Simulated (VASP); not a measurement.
# The band structure of bilayer of germanene

Bilayer of germanene; a = 3.985 Å in the plane. The plot shows bands calculated in VASP with the r²SCAN functional (a plane-wave cutoff of 350 eV and 9 × 9 × 1 k-points). Dots are the computed points. Zero is the Fermi level.

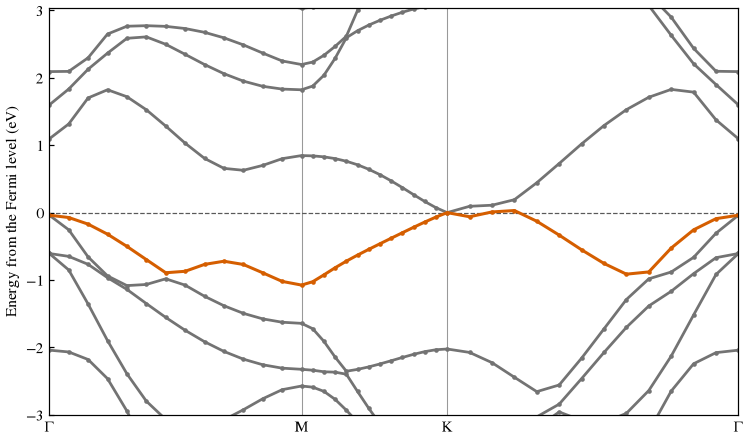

There is no gap: one band passes through the Fermi level on the path. It runs from −1.08 eV at M to 0.03 eV between K and Γ (about 23 % of the way from K). The run leaves out spin–orbit coupling, which splits some of these bands by up to a few tenths of an eV.

Cost of the run (VASP, SCF and bands, r2SCAN+rVV10, Ge, 4 atoms, k-mesh 9×9×1, cutoff 350 eV): 82 s of wall time on 4 MPI ranks of Intel Xeon Platinum 8488C (Sapphire Rapids), shared host.
